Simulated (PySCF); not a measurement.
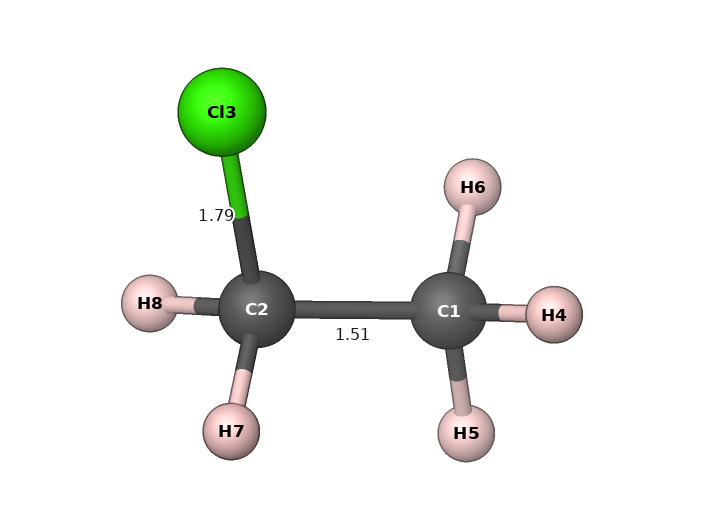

The numbers beside the sticks are distances in Å. Sticks don't show bond order. The computed structure is the end point of a PBE0-D3(BJ)/def2-SVP optimisation. No frequency run is at hand to confirm it as a minimum.

### Which of the marked bonds are single, double, triple or aromatic?

C1–C2 single; C2–Cl3 single.

### Give the structure as SMILES.

CCCl

The PBE0-D3(BJ)/def2-SVP geometry optimisation behind this (8 atoms in its input) took 3.2 s (wall time) on one thread (processor not recorded).
